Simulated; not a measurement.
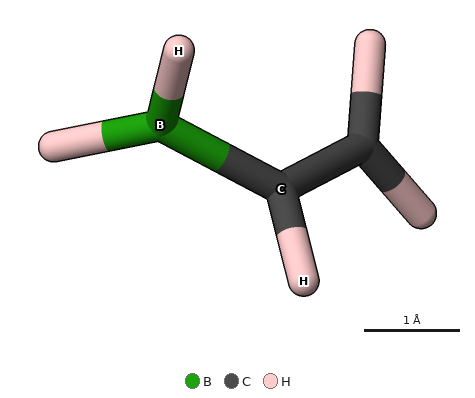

Fig. 1: The structure as given in the input (stick view, seen at a tilt).

## Run report: C₂H₅B (charge +1), single-point calculation

The run: single-point calculation of C₂H₅B, charge +1, multiplicity 2. Method and program: wB97M-V/def2-TZVP, UKS.

The geometry was optimised with B3LYP/def2-SVP.

**The input**
```yaml
crystal:
  periodic: [false, false, false]
  atoms:
    - {symbol: B, position_ang: [-0.641791, 0.933317, -0.693387]}
    - {symbol: C, position_ang: [0.407161, 0.191321, 0.131613]}
    - {symbol: C, position_ang: [0.362459, -1.115624, 0.622995]}
    - {symbol: H, position_ang: [-0.537211, 0.778175, -1.899894]}
    - {symbol: H, position_ang: [-1.491884, 1.661119, -0.250622]}
    - {symbol: H, position_ang: [1.313213, 0.787158, 0.362217]}
    - {symbol: H, position_ang: [-0.269502, -1.888742, 0.164901]}
    - {symbol: H, position_ang: [0.949655, -1.403824, 1.506478]}
basis:
  gaussian:
    orbitals: def2-TZVP
total_charge: 1
magnetization:
  spin_polarized: true
  initial_magnetization: 1
hamiltonian:
  xc: {name: wB97M-V}
```

Run on 1 thread of Arm Neoverse V2, 24 GiB of memory available, shared host.

Run as:
```bash
dft run input.yaml --threads 1 --pin off --max-ram 3480MiB --events-out events.jsonl --progress --plain --runs-dir runs
```

**Log**
```
Functional definition: wB97M-V
  name "wB97M-V"
  parameter omega = 0.3/bohr
  parameter cx = 0.15
  parameter cx01 = 1.007
  parameter cx10 = 0.259
  parameter css00 = 0.443
  parameter css04 = -1.437
  parameter css10 = -4.535
  parameter css20 = -3.390
  parameter css43 = 4.278
  parameter cos00 = 1.000
  parameter cos10 = 1.358
  parameter cos20 = 2.924
  parameter cos21 = -8.812
  parameter cos60 = -1.390
  parameter cos61 = 9.142
  parameter b = 6.0
  parameter c = 0.01
  gx(w, u) = 1 - cx + cx01*u + cx10*w
  gss(w, u) = css00 + css04*u^4 + css10*w + css20*w^2 + css43*w^4*u^3
  gos(w, u) = cos00 + cos10*w + (cos20 + cos21*u)*w^2 + (cos60 + cos61*u)*w^6
  exchange = spin_sum(e_x_unif_sr(omega)*gx(b97_w, b97_u_x)) + cx*exact_x_sr(omega) + exact_x_lr(omega)
  correlation = spin_sum(e_c_pw_mod_same_spin*gss(b97_w, b97_u_same))
      + integral(e_c_pw_mod_opposite_spin*gos(b97_w_opposite, b97_u_opposite)) + vv10(b, c)
749 factors; their error is unknown
229 factors; integrals over basis functions are off by at most 1.6e-5 eV
mean field evaluation 1: about -2813.5000 eV, gradient 3.4e1 eV
mean field evaluation 2: about -2816.0669 eV, gradient 2.7e1 eV
mean field evaluation 4: about -2819.8009 eV, gradient 1.2e0 eV
mean field evaluation 8: about -2819.8493 eV, gradient 1.1e-1 eV
mean field evaluation 16: about -2819.8259 eV, gradient 4.2e-3 eV
mean field -2819.82585592 eV, -103.6266888586 hartree, gradient 8.5e-5 eV, S^2 0.755175; 0 other end points of the search recorded, 0 dependent functions left out
reference -2819.82590228 eV, -103.6266905622 hartree; 11, 10 occupied and 112, 113 virtual orbitals, 749 factors
Total energy: -2819.82590228 eV, -103.6266905622 hartree
```

**Results in brief**

| quantity | value |
| --- | --- |
| outcome | converged |
| total energy | −103.626691 hartree |
| basis functions | 123 |
| ⟨S²⟩ | 0.755 |
| SCF solution under orbital rotations | stable |
| wall time | 11 s |
| peak memory | 0.33 GiB |
